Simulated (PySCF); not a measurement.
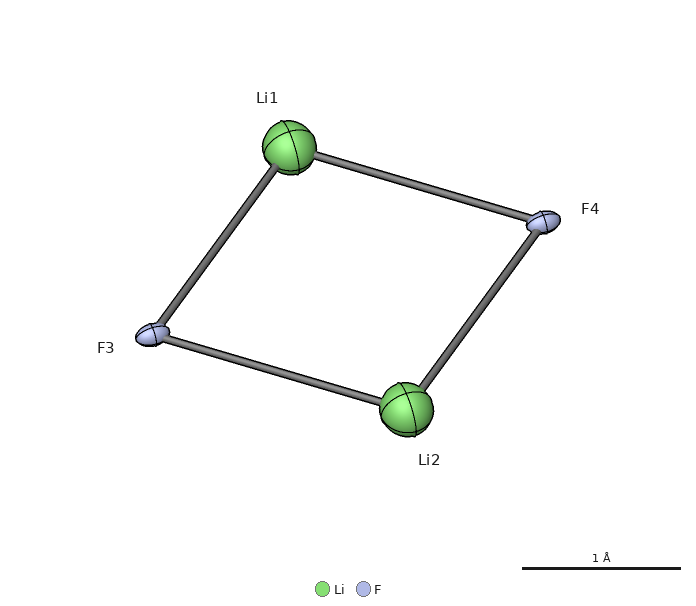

Displacement ellipsoids at the 50 % level, enlarged 2 times, from the internal vibrations of the free molecule (harmonic, no overall translation or rotation; no half-axis is drawn under 0.075 Å). Vibrations computed with RKS-based PBE0, Li def2-TZVP, F def2-TZVP; non-relativistic; density fitting (PySCF 2.14.0). Temperature: 0 K (zero-point motion alone).

List U_eq and the three principal root-mean-square amplitudes for each kind of atom.

```tsv
atom	U_eq (Å²)	rms amplitudes (Å)
Li1, Li2	0.0032	0.054, 0.055, 0.059
F3, F4	0.00069	0.019, 0.020, 0.036
```

The PySCF run behind this (4 atoms in its input) needed 15 s of wall time on 2 threads of Arm Neoverse V2. The host was shared with other jobs.
